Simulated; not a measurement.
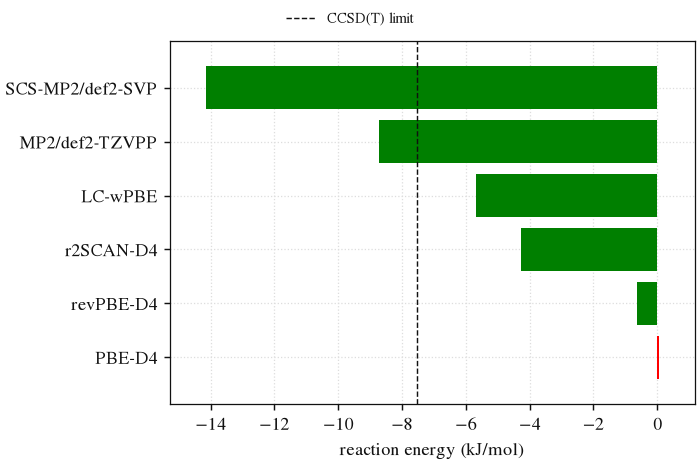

Electronic reaction energy of SiH₃SCl (S[SiH2]Cl) + CH₅N (CN) → CH₆ClNSi (CN[SiH2]Cl) + H₂S (S) (SMILES in brackets) at several levels (functionals in def2-TZVPP unless a basis is named), isolated molecules at PBE0-D4 triple-zeta geometries, minima by their frequencies, no zero-point or thermal terms. The line is frozen-core CCSD(T) at the basis limit (MP2 extrapolated from triple and quadruple zeta, plus CCSD(T) less MP2 in a smaller set). No dispersion term is added to LC-wPBE. The distance of SCS-MP2/def2-SVP and MP2/def2-TZVPP to the limit includes basis error.

What range do the values span, the line included?

Answer. From −14.1 kJ/mol (SCS-MP2/def2-SVP) to 0.0 kJ/mol (PBE-D4).

Which level comes closest to the line (CCSD(T) limit), and which misses most?

Answer. Closest MP2/def2-TZVPP (−8.7 kJ/mol), against −7.5 kJ/mol; farthest PBE-D4 (0.0 kJ/mol).

Caveats: one conformer of each flexible molecule.
